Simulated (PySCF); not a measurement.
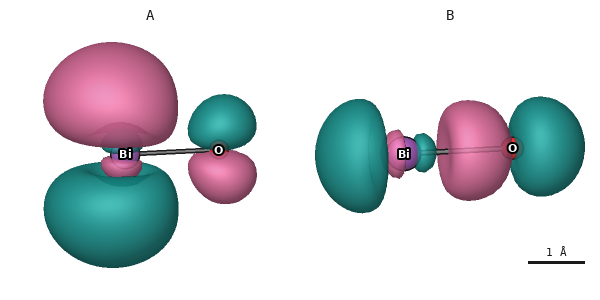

Figure. BiO (charge −1, triplet). Two frontier α-spin orbitals, each drawn at the value that holds 80 % of its norm (teal and pink are the two phases), in no order; of a degenerate pair one member is drawn.

Core potentials replace the inner electrons of Bi.

These are results of PySCF, PBE0/def2-SVPD, non-relativistic Hamiltonian with scalar-relativistic core potentials where named, at a bond length of 2.022 Å, not measurements.

Question: Label each orbital by symmetry, say whether it is occupied, and order them by energy.

Answer: Orbital B: σ, occupied in this spin, −2.57 eV; shared between the atoms (Bi 35 %, O 65 %).
Orbital A: π, occupied in this spin, 0.36 eV; mainly on Bi (85 %).
